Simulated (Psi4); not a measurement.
**C5H10O2 (SMILES CC1OCCCO1): r2SCAN/6-31G(d) (spherical functions)**

What is the energy change on altering one bond length of C5H10O2 at r2SCAN/6-31G* (spherical functions)? 

The results are computed with Psi4 1.11.

3 further runs of the same task are left out: 3 that didn't finish. Runs told in other sessions of the task aren't counted.

## (1) The system as given

The species is C5H10O2 (17 atoms), meant as a singlet with charge 0. SMILES: `CC1OCCCO1`. The shape is that of a PBE0-D4/def2-TZVP optimisation. This is one conformer, not always the lowest.

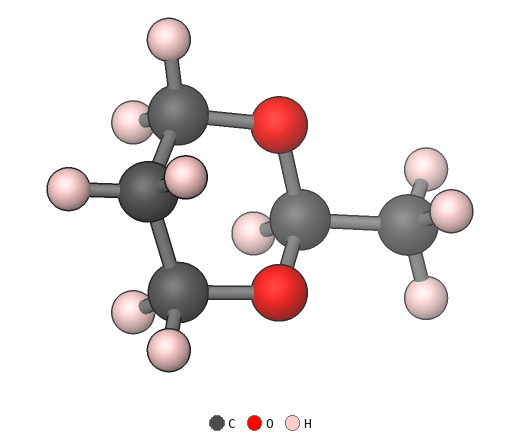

The structure, seen from a chosen angle (carbon dark grey, oxygen red, hydrogen pink).

## (2) Energy and forces at r2SCAN/6-31G(d) (spherical functions)

calc.inp

```
memory 2.2 GB

molecule {
  0 1
  C
  C 1 1.500615
  O 2 1.401245 1 108.54159
  C 3 1.412415 2 111.54368 1 179.55019
  C 4 1.516713 3 110.45106 2 57.00486
  C 5 1.516719 4 108.43078 3 -52.60034
  O 2 1.401243 3 111.86127 4 -60.71749
  H 1 1.090118 2 109.9772 7 58.87044
  H 1 1.090832 8 109.0916 2 119.91386
  H 1 1.090132 8 109.34365 9 119.23057
  H 2 1.107983 7 108.20571 6 -58.38174
  H 4 1.090998 3 106.67606 2 179.04481
  H 4 1.102185 12 108.03031 3 -117.68346
  H 5 1.09335 4 109.51336 12 -51.95393
  H 5 1.093994 14 108.27192 6 120.60973
  H 6 1.10218 7 109.53514 2 64.26767
  H 6 1.090999 16 108.0297 7 -115.83029
  symmetry c1
}

set {
  basis                6-31G*
  puream               true
  e_convergence        1e-09
  d_convergence        1e-08
  scf_type             pk
  dft_radial_points    99
  dft_spherical_points 590
}

energy_value, wavefunction = gradient('r2scan', return_wfn=True)
oeprop(wavefunction, 'LOWDIN_CHARGES', 'QUADRUPOLE', 'WIBERG_LOWDIN_INDICES', title='R2SCAN')
```

Command:

```bash
psi4 -i calc.inp -o calc.out -n 1
```

calc.out:

```text
[...]
  Running in c1 symmetry.
[...]
  Nuclear repulsion =  342.935335002571321
[...]
  Multiplicity = 1
[...]
  Nalpha       = 28
  Nbeta        = 28
[...]
    Number of basis functions: 118
[...]
   @RKS iter   1:  -346.36622299050606   -6.71219e-02   7.61779e-03 ADIIS/DIIS
[...]
   @RKS iter  12:  -346.78145552083225   -4.37694e-12   6.77755e-09 DIIS
[...]
    Orbital Energies [Eh]
    ---------------------
    Doubly Occupied:
       1A    -18.968079     2A    -18.968066     3A    -10.130817
       4A    -10.085785     5A    -10.085785     6A    -10.038047
       7A    -10.022422     8A     -1.038521     9A     -0.968677
      10A     -0.767838    11A     -0.695324    12A     -0.642677
      13A     -0.594247    14A     -0.541890    15A     -0.468115
      16A     -0.461696    17A     -0.452540    18A     -0.414152
      19A     -0.407449    20A     -0.366126    21A     -0.361885
      22A     -0.348008    23A     -0.344786    24A     -0.319808
      25A     -0.287775    26A     -0.279323    27A     -0.229159
      28A     -0.220355
[...]
  @RKS Final Energy:  -346.78145552083225
   => Energetics <=
    Nuclear Repulsion Energy =            342.9353350025713212
    One-Electron Energy =               -1151.1522625229629284
    Two-Electron Energy =                 509.4053614579885334
    DFT Exchange-Correlation Energy =     -47.9698894584291295
    Empirical Dispersion Energy =           0.0000000000000000
    VV10 Nonlocal Energy =                  0.0000000000000000
    Total Energy =                       -346.7814555208322531
[...]
  -Total Gradient:
     Atom            X                  Y                   Z
    ------   -----------------  -----------------  -----------------
       1        0.000382729620     0.000223048827     0.002220080836
       2       -0.005007480660    -0.002786768852    -0.001428050478
       3        0.000115383094     0.009678923744     0.006751811815
       4       -0.002006074035     0.000867719160    -0.003612341176
       5        0.002016611867     0.001120014262    -0.002840706994
       6       -0.000314882364    -0.002159910365    -0.003615387303
       7        0.008286964573    -0.005000758417     0.006747558374
       8        0.000187921225    -0.002695241536     0.000859673408
       9        0.002378969631     0.001324522296     0.000854333061
      10       -0.002184564464     0.001574935412     0.000857010556
      11       -0.002978239401    -0.001659186879    -0.001265865123
      12       -0.000042400599     0.002922128841    -0.000165636403
[...]
 Multipole Moments:
 ------------------------------------------------------------------------------------
     Multipole            Electronic (a.u.)      Nuclear  (a.u.)        Total (a.u.)
 ------------------------------------------------------------------------------------
 L = 1.  Multiply by 2.5417464519 to convert [e a0] to [Debye]
 Dipole X            :         -0.8521280            1.0360386            0.1839106
 Dipole Y            :         -0.4744126            0.5768122            0.1023996
 Dipole Z            :         -0.7296224            1.3367171            0.6070947
 Magnitude           :                                                    0.6425518
 L = 2.  Multiply by 1.3450342976 to convert [e a0^2] to [Debye ang]
 Quadrupole XX       :       -129.7367009           97.9317617          -31.8049392
 Quadrupole XY       :         53.5983423          -52.7942762            0.8040662
[...]
```

It took 4.1 min on 1 thread of Intel Xeon Platinum 8259CL at 2.50GHz (Skylake/Cascade Lake), shared host; peak memory 0.76 GiB.

## (3) The distorted shape, same level

calc.in

```
memory 2.2 GB

molecule {
  0 1
  C      2.540860     0.227560    -0.711346
  C      1.112890    -0.233330    -0.693286
  O      0.374250     0.569960    -1.572276
  C     -0.983410     0.182560    -1.612246
  C     -1.589180     0.229990    -0.222566
  C     -0.708760    -0.577260     0.712124
  O      0.633350    -0.146840     0.620504
  H      3.140180    -0.390490    -0.042626
  H      2.589840     1.265050    -0.377986
  H      2.941660     0.158740    -1.722786
  H      1.021380    -1.286020    -1.026596
  H     -1.483530     0.864900    -2.301136
  H     -1.063810    -0.836910    -2.023376
  H     -1.632960     1.266850     0.121554
  H     -2.606950    -0.171070    -0.233406
  H     -0.770750    -1.647690     0.456904
  H     -1.151860    -0.403380     2.277870
  units angstrom
  symmetry c1
}

set basis 6-31G*
set puream true
set e_convergence 1e-09
set d_convergence 1e-08
set scf_type pk
set dft_radial_points 99
set dft_spherical_points 590

E, wfn = gradient('r2scan', return_wfn=True)
oeprop(wfn, 'DIPOLE', 'MAYER_INDICES', 'LOWDIN_CHARGES')
```

Command:

```bash
psi4 -n 1 calc.in calc.out
```

calc.out, shortened:

```text
[...]
  Running in c1 symmetry.
[...]
  Nuclear repulsion =  340.719483532466938
[...]
  Multiplicity = 1
[...]
  Nalpha       = 28
  Nbeta        = 28
[...]
    Number of basis functions: 118
[...]
   @RKS iter   1:  -346.26203751588849   -1.20308e-01   7.78047e-03 ADIIS/DIIS
[...]
   @RKS iter  13:  -346.71012128046920   -8.75389e-12   4.77804e-09 DIIS
[...]
  @RKS Final Energy:  -346.71012128046920
   => Energetics <=
    Nuclear Repulsion Energy =            340.7194835324669384
    One-Electron Energy =               -1146.4217995617091219
    Two-Electron Energy =                 506.8176900523930044
    DFT Exchange-Correlation Energy =     -47.8254953036199950
    Empirical Dispersion Energy =           0.0000000000000000
    VV10 Nonlocal Energy =                  0.0000000000000000
    Total Energy =                       -346.7101212804691954
[...]
  -Total Gradient:
     Atom            X                  Y                   Z
    ------   -----------------  -----------------  -----------------
       1       -0.002173495091    -0.001122198966    -0.000916712272
       2       -0.000750940575     0.006828977762     0.007526498606
       3       -0.003454013941    -0.008829010353     0.005650881731
       4       -0.001395682610     0.004414175186     0.003205286111
       5        0.005905388518    -0.003691589692    -0.014161418141
       6        0.011435474768    -0.010414493477    -0.057281603432
       7        0.008790568229    -0.002181824861    -0.019567731964
       8       -0.001382209732     0.001477637874    -0.001877870991
       9        0.000035591722    -0.002635573782    -0.000891798412
      10       -0.000592212947     0.000162108103     0.002668577364
      11        0.000075624894     0.003242114829     0.001130989372
      12        0.001582928053    -0.002054067685     0.001084971940
[...]
```

It took 3.6 min on 1 thread of Intel Xeon Platinum 8259CL at 2.50GHz (Skylake/Cascade Lake), shared host; peak memory 0.76 GiB.

## (4) Summary of results

At r2SCAN/6-31G* (spherical functions):

| quantity | value |
| --- | --- |
| first shape: total energy | -346.78146 Eh |
| first shape: dipole moment | 1.63 D |
| first shape: HOMO energy | -6.00 eV |
| first shape: LUMO energy | 2.36 eV |
| first shape: HOMO–LUMO gap | 8.36 eV |
| first shape: largest force on an atom | 0.607 eV/Å |
| distorted shape: total energy | -346.71012 Eh |
| distorted shape: dipole moment | 1.70 D |
| distorted shape: HOMO energy | -6.12 eV |
| distorted shape: LUMO energy | -0.61 eV |
| distorted shape: HOMO–LUMO gap | 5.52 eV |
| distorted shape: largest force on an atom | 4.388 eV/Å |
| energy change with the C6–H17 bond stretched from 1.091 to 1.637 Å | 1.941 eV |

With the C6–H17 bond stretched from 1.091 to 1.637 Å the energy rises by 1.94 eV (187 kJ/mol). The first shape isn't relaxed at this level, so the change isn't measured from a minimum. The largest force (first shape) is 0.61 eV/Å: the shape isn't a stationary point for this species at this level.
